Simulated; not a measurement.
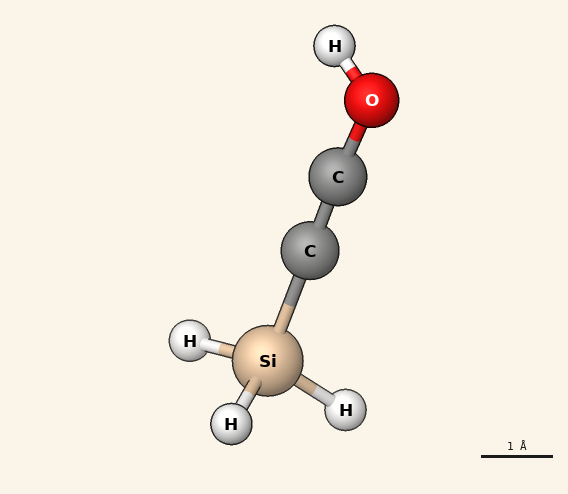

Rendered structure (ball-and-stick style). Every bond is drawn as one stick, whatever its order.

Identify the structure.

It has 8 atoms: 2 carbon, 4 hydrogen, 1 oxygen and 1 silicon (C₂H₄OSi). Coordination: 1 O bent; 2 C linear; 1 Si tetrahedral.

The parts below concern this one geometry. Atoms keep their numbers from picture to picture. Computed geometry: PBE0-D4/def2-TZVP optimisation. No frequency run is at hand to confirm it as a minimum.

**Shape**

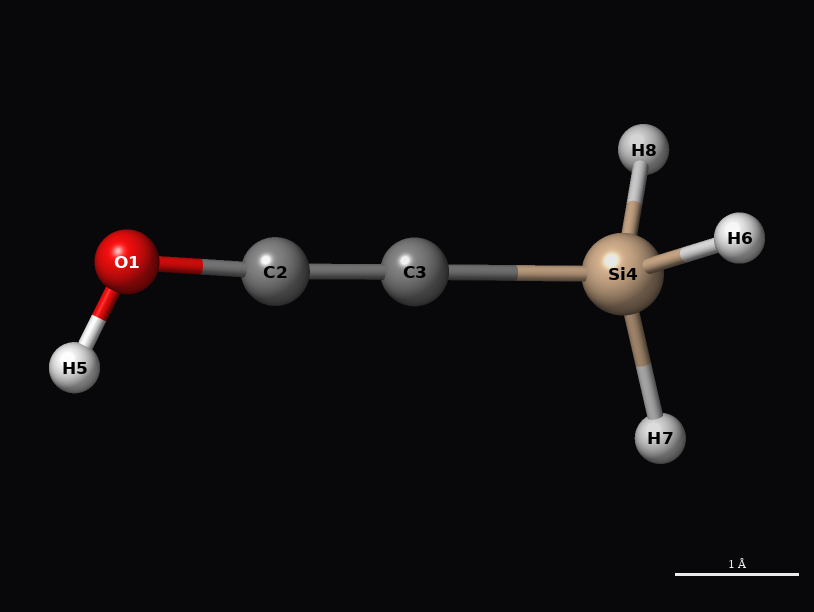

Atoms carry their numbers in the input. No frequency run is at hand to confirm it as a minimum.

Give the bond lengths.

```tsv
bond	length (Å)
O1–C2	1.296
O1–H5	0.965
C2–C3	1.208
C3–Si4	1.808
Si4–H6	1.485
Si4–H7	1.485
Si4–H8	1.485
```

**Electronic properties**

No frequency run is at hand to confirm it as a minimum. Level of theory: RKS PBE0-D4/def2-TZVPP.

What does the calculation give?

- HOMO energy (Kohn–Sham orbital): −7.35 eV
- LUMO energy (Kohn–Sham orbital): 0.12 eV
- HOMO–LUMO gap: 7.47 eV
- dispersion correction: −10.5 kJ/mol

**Dipole moment**

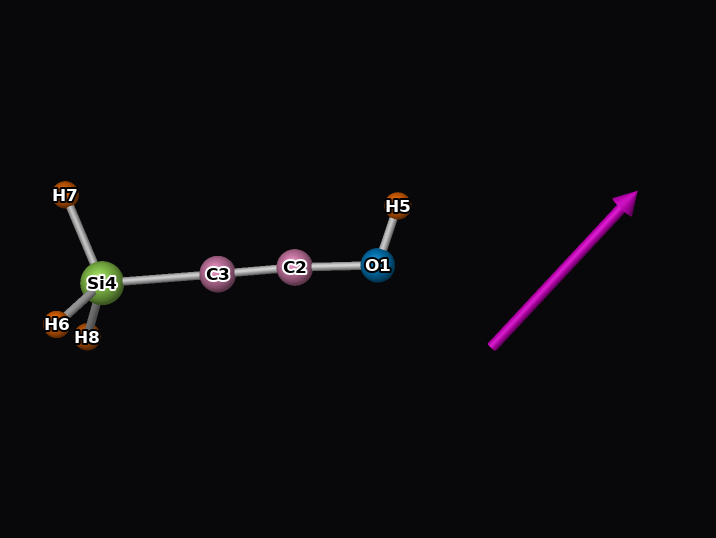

The arrow beside the molecule shows the direction of the dipole moment, from the negative to the positive end (its length means nothing). No frequency run is at hand to confirm it as a minimum. Properties computed with RKS PBE0-D4/def2-TZVP.

**How large is the dipole moment?**

2.33 D; it points from the side of H8 to the side of H5 (the outermost atoms at the two ends).

**Charges**

The questions are on Mulliken charges. No frequency run is at hand to confirm it as a minimum. Level of theory: RKS PBE0-D4/def2-TZVP.

**Which atom carries the highest charge (most positive or least negative)?**

H5 (0.36 e).

**And the lowest?**

C3 (−0.36 e).

List the Mulliken charges.

| atom | value (e) |
| --- | --- |
| O1 | −0.35 |
| C2 | 0.19 |
| C3 | −0.36 |
| Si4 | 0.22 |
| H5 | 0.36 |
| H6 | −0.02 |
| H7 | −0.02 |
| H8 | −0.02 |

Mulliken values depend strongly on the basis set and can even reverse the polarity of a bond.

Wall times with 8 atoms in the input: PBE0-D4/def2-TZVPP, 4.1 s; PBE0-D4/def2-TZVP, 99 s. They ran on 2 threads of Arm Neoverse N1. Launch command: `dft run in.yaml --threads 2 --pin off --events-out ev --progress --plain --max-ram 4352MiB`. Each time covers all that its run computed. The hosts were shared, and the program was a development build.
